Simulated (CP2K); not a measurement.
**B3H3O3 (SMILES B1OBOBO1) at PBE/DZVP-MOLOPT-SR-GTH (core potential)**

Aim: the energy change on altering one bond length of B3H3O3 at PBE/DZVP-MOLOPT-SR-GTH (core potential), from 2 runs. 

Program for the calculation: CP2K 2026.2.

1 further run of the same task is left out (set aside as unsound or not needed).

## 1. The molecule

The species is B3H3O3 (9 atoms), meant as a singlet with charge 0. SMILES: `B1OBOBO1`. The shape is that of a PBE0-D4/def2-TZVP optimisation. This is one conformer, not always the lowest.

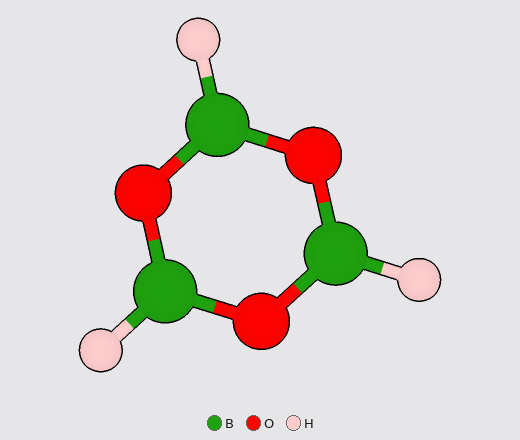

The structure, seen from a chosen angle (boron green, oxygen red, hydrogen pink).

## 2. The energy at PBE/DZVP-MOLOPT-SR-GTH (core potential)

Input file molecule.xyz:

```xyz
9

B      1.301600     0.115800    -0.424700
O      0.612800    -1.053500    -0.624800
B     -0.686900    -1.172700    -0.202300
O     -1.297400    -0.115400     0.423200
B     -0.614800     1.056900     0.626900
O      0.684600     1.168900     0.201600
H      2.429300     0.216200    -0.792600
H     -1.281900    -2.188700    -0.377500
H     -1.147300     1.972500     1.170100
```

Input file qs.inp:

```
&GLOBAL
  PROJECT_NAME qs
  RUN_TYPE ENERGY
  PRINT_LEVEL MEDIUM
&END

&FORCE_EVAL
  METHOD Quickstep
  &DFT
    BASIS_SET_FILE_NAME BASIS_MOLOPT
    POTENTIAL_FILE_NAME GTH_POTENTIALS
    CHARGE 0
    MULTIPLICITY 1
    ! Quickstep
    &QS
      METHOD GPW
      EPS_DEFAULT 1.0E-10
    &END
    &MGRID
      CUTOFF 400
      REL_CUTOFF 50
      NGRIDS 4
    &END
    ! no periodic images
    &POISSON
      PERIODIC NONE
      POISSON_SOLVER MULTIPOLE
    &END
    ! self-consistent field
    &SCF
      SCF_GUESS ATOMIC
      EPS_SCF 1.0E-06
      MAX_SCF 150
      ADDED_MOS 3
      &DIAGONALIZATION
        ALGORITHM STANDARD
      &END
      &MIXING
        METHOD PULAY_MIXING
        ALPHA 0.4
        NBUFFER 8
      &END
    &END
    ! functional
    &XC
      &XC_FUNCTIONAL PBE
      &END
    &END
    ! extra output
    &PRINT
      &MOMENTS
        PERIODIC F
        REFERENCE COM
        MAX_MOMENT 1
      &END
      &MO ON
        ENERGIES T
        OCCUPATION_NUMBERS T
        NDIGITS 6
        &EACH
          QS_SCF 0
        &END
        ADD_LAST NUMERIC
      &END
      &HIRSHFELD OFF
      &END
    &END
  &END
  &SUBSYS
    &CELL
      ABC [angstrom] 10.7 11.2 9
      PERIODIC NONE
    &END
    &TOPOLOGY
      COORD_FILE_NAME molecule.xyz
      COORD_FILE_FORMAT XYZ
      &CENTER_COORDINATES
      &END
    &END
    &KIND B
      BASIS_SET DZVP-MOLOPT-SR-GTH-q3
      POTENTIAL GTH-PBE-q3
    &END
    &KIND O
      BASIS_SET DZVP-MOLOPT-SR-GTH-q6
      POTENTIAL GTH-PBE-q6
    &END
    &KIND H
      BASIS_SET DZVP-MOLOPT-SR-GTH-q1
      POTENTIAL GTH-PBE-q1
    &END
  &END
&END
```

Command:

```bash
$ OMP_NUM_THREADS=1 cp2k.psmp -i qs.inp > qs.out 2>&1
```

The log of the run (excerpt; [...] marks lines left out):

```text
CP2K| version string:                                       CP2K version 2026.2
[...]
 GLOBAL| Method name                                                        CP2K
[...]
 GLOBAL| Run type                                                         ENERGY
[...]
 DFT| Spin restricted Kohn-Sham (RKS) calculation                            RKS
 DFT| Multiplicity                                                             1
[...]
 DFT| Charge                                                                   0
[...]
 FUNCTIONAL| PBE:
 QS| Method:                                                                 GPW
[...]
 QS| Density cutoff [a.u.]:                                                200.0
[...]
 QS| Relative density cutoff [a.u.]:                                        25.0
[...]
                             - Atoms:                                          9
[...]
                             - Spherical basis functions:                     93
[...]
 Number of electrons:                                                         30
[...]
     1 NoMix/Diag. 0.40E+00    1.3     1.31917041       -58.0035152176 -5.80E+01
[...]
    16 Pulay/Diag. 0.40E+00    1.5     0.00000057       -58.5442687780 -1.21E-06
  *** SCF run converged in    16 steps ***
[...]
  Overlap energy of the core charge distribution:               0.00000885995105
  Self energy of the core charge distribution:               -146.98836006468986
  Core Hamiltonian energy:                                     43.58454931060609
  Hartree energy:                                              59.77258569765053
  Exchange-correlation energy:                                -14.91305258149186
  Total energy:                                               -58.54426877797405
[...]
                     Mulliken Population Analysis
 #  Atom  Element  Kind  Atomic population                           Net charge
       1     B        1          2.894089                              0.105911
       2     O        2          6.175065                             -0.175065
       3     B        1          2.894723                              0.105277
       4     O        2          6.175286                             -0.175286
       5     B        1          2.894482                              0.105518
       6     O        2          6.175281                             -0.175281
       7     H        3          0.930308                              0.069692
       8     H        3          0.930395                              0.069605
       9     H        3          0.930372                              0.069628
 # Total charge                             30.000000                  0.000000
[...]
  Dipole moment [Debye]
    X=  0.5560564E-02 Y= -0.1113733E-02 Z=  0.1104367E-03  Total=      0.0056721
 ENERGY| Total FORCE_EVAL ( QS ) energy [hartree]            -58.544268777974054
[...]
```

Run time: 26 s. Hardware: 1 thread of Arm Neoverse V2, shared host; peak memory 1.5 GiB.

## 3. The distorted shape, same level

Input file calc.inp:

```
&FORCE_EVAL
 METHOD Quickstep
 &DFT
  BASIS_SET_FILE_NAME BASIS_MOLOPT
  POTENTIAL_FILE_NAME GTH_POTENTIALS
  &QS
   METHOD GPW
   EPS_DEFAULT 1.0E-10
  &END
  # real-space grids
  &MGRID
   CUTOFF 400
   REL_CUTOFF 50
   NGRIDS 4
  &END
  &POISSON
   PERIODIC NONE
   POISSON_SOLVER MULTIPOLE
  &END
  # self-consistent field
  &SCF
   SCF_GUESS ATOMIC
   EPS_SCF 1.0E-06
   MAX_SCF 100
   ADDED_MOS 3
   &DIAGONALIZATION
    ALGORITHM STANDARD
   &END
   &MIXING
    METHOD BROYDEN_MIXING
    ALPHA 0.3
    NBUFFER 8
   &END
  &END
  &XC
   &XC_FUNCTIONAL PBE
   &END
  &END
  # extra output
  &PRINT
   &MOMENTS
    PERIODIC F
    REFERENCE COM
    MAX_MOMENT 1
   &END
   &MO ON
    ENERGIES T
    OCCUPATION_NUMBERS T
    NDIGITS 6
    &EACH
     QS_SCF 0
    &END
    ADD_LAST NUMERIC
   &END
   &HIRSHFELD OFF
   &END
  &END
 &END
 # structure
 &SUBSYS
  &CELL
   ABC 10.8 11.6 9.2
   PERIODIC NONE
  &END
  &COORD
   UNIT bohr
   B      2.9627788    -0.6462391    -1.3157880
   O      1.6611354    -2.8558958    -1.6939222
   B     -0.7949416    -3.0811512    -0.8955129
   O     -1.9486194    -1.0831438     0.2865108
   B     -0.6586924     1.1321822     0.6714480
   O      1.7968177     1.3438315    -0.1322525
   H      5.0938229    -0.4565106    -2.0110182
   H     -1.9193287    -5.0011129    -1.2265929
   H     -2.1680828     3.7274848     2.2111685
  &END
  &TOPOLOGY
   &CENTER_COORDINATES
   &END
  &END
  &KIND B
   BASIS_SET DZVP-MOLOPT-SR-GTH-q3
   POTENTIAL GTH-PBE-q3
  &END
  &KIND O
   BASIS_SET DZVP-MOLOPT-SR-GTH-q6
   POTENTIAL GTH-PBE-q6
  &END
  &KIND H
   BASIS_SET DZVP-MOLOPT-SR-GTH-q1
   POTENTIAL GTH-PBE-q1
  &END
 &END
&END
&GLOBAL
 PROJECT calc
 RUN_TYPE ENERGY
 PRINT_LEVEL MEDIUM
&END
```

Command:

```bash
$ OMP_NUM_THREADS=1 cp2k.psmp -i calc.inp -o calc.out
```

The log of the run (excerpt; [...] marks lines left out):

```text
CP2K| version string:                                       CP2K version 2026.2
[...]
 GLOBAL| Method name                                                        CP2K
[...]
 GLOBAL| Run type                                                         ENERGY
[...]
 DFT| Spin restricted Kohn-Sham (RKS) calculation                            RKS
 DFT| Multiplicity                                                             1
[...]
 DFT| Charge                                                                   0
[...]
 FUNCTIONAL| PBE:
 QS| Method:                                                                 GPW
[...]
 QS| Density cutoff [a.u.]:                                                200.0
[...]
 QS| Relative density cutoff [a.u.]:                                        25.0
[...]
                             - Atoms:                                          9
[...]
                             - Spherical basis functions:                     93
[...]
 Number of electrons:                                                         30
[...]
     1 NoMix/Diag. 0.30E+00    1.3     1.30161808       -57.9453956553 -5.79E+01
[...]
    20 Broy./Diag. 0.30E+00    1.7     0.00000084       -58.4734502174  1.12E-06
  *** SCF run converged in    20 steps ***
[...]
  Overlap energy of the core charge distribution:               0.00000717174605
  Self energy of the core charge distribution:               -146.98836006468986
  Core Hamiltonian energy:                                     43.32562690811359
  Hartree energy:                                              59.98768949630605
  Exchange-correlation energy:                                -14.79841372887907
  Total energy:                                               -58.47345021740323
[...]
  Dipole moment [Debye]
    X=  0.2581414E+00 Y= -0.4293177E+00 Z= -0.2605371E+00  Total=      0.5646506
 ENERGY| Total FORCE_EVAL ( QS ) energy [hartree]            -58.473450217403226
[...]
```

Run time: 34 s. Hardware: 1 thread of Arm Neoverse V2, shared host; peak memory 1.7 GiB.

## 4. Summary of results

Level: PBE/DZVP-MOLOPT-SR-GTH (core potential).

| quantity | value |
| --- | --- |
| first shape: total energy | -58.54427 Eh |
| first shape: dipole moment | 0.01 D |
| first shape: HOMO energy | -8.00 eV |
| first shape: LUMO energy | -1.60 eV |
| first shape: HOMO–LUMO gap | 6.40 eV |
| distorted shape: total energy | -58.47345 Eh |
| distorted shape: dipole moment | 0.56 D |
| distorted shape: HOMO energy | -7.10 eV |
| distorted shape: LUMO energy | -1.76 eV |
| distorted shape: HOMO–LUMO gap | 5.34 eV |
| energy change with the B5–H9 bond stretched from 1.190 to 1.786 Å | 1.927 eV |

With the B5–H9 bond stretched from 1.190 to 1.786 Å the energy rises by 1.93 eV (186 kJ/mol). The first shape isn't relaxed at this level, so the change isn't measured from a minimum.
